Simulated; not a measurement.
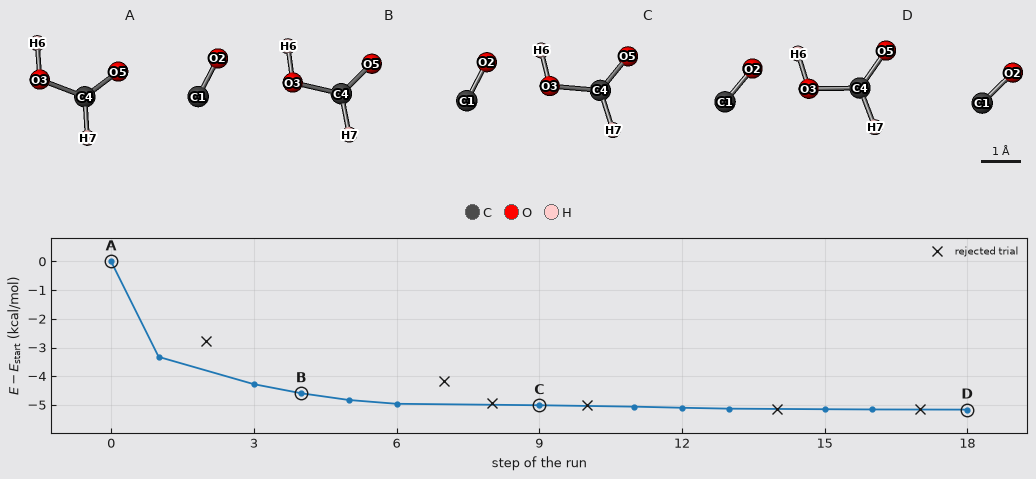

Frames of a relaxation of C$_{2}$H$_{2}$O$_{3}$ (coarse preliminary run), marked on the history of the run. A ball-and-stick model, seen face on.

Theory: RKS PBE-D4/def2-SVP. Settings: force threshold 0.03 eV/Å; at most 250 steps.

Q: What happens along the run?

A: The atom that moves furthest after the best rigid fit is O5 (0.75 Å). By element the largest moves are O 0.75 Å, H 0.58 Å, C 0.27 Å. Some distances before and after: O3–C4 1.318 → 1.346 Å, C4–H7 1.099 → 1.118 Å, C4–O5 1.197 → 1.212 Å, O3–H6 0.973 → 0.985 Å. Bond angles that change, for instance: C4–O3–H6 110.9° → 106.3°. Over 12 accepted moves (18 points after the start) the energy falls by 5.17 kcal/mol. The largest force component goes from 1.4 to 0.018 eV/Å. The line search rejected the trial steps at points 2, 7, 8, 10, 14, 17 of the run, counted from 0. The forces were under the threshold at step 6 (counted from 0), but the run went on from there. The run took 11 s on 4 threads of Arm Neoverse V1, on a shared host. From step 0 to 4: C and O atoms move most (0.28 Å), energy −4.60 kcal/mol. From step 4 to 9: O2 moves most (0.25 Å), energy −0.42 kcal/mol. From step 9 to 18: O5 moves most (0.29 Å), energy −0.15 kcal/mol.

```tsv
step	E − E(0), kcal/mol	largest force component, eV/Å	note
0	0.00	1.4426	
1	-3.33	0.8549	
2	-2.76	1.5047	rejected
3	-4.28	0.2002	
4	-4.60	0.1469	
5	-4.83	0.1502	
6	-4.96	0.0246	
7	-4.16	1.8847	rejected
8	-4.94	0.6897	rejected
9	-5.01	0.0760	
10	-5.00	0.3111	rejected
11	-5.06	0.0644	
12	-5.10	0.0749	
13	-5.13	0.1396	
14	-5.13	0.1915	rejected
15	-5.15	0.0404	
16	-5.16	0.0593	
17	-5.15	0.1065	rejected
18	-5.17	0.0181
```

Limits of the set-up: the start holds two separate molecules, 2.4 Å apart at their closest, whose relative position is a soft coordinate.
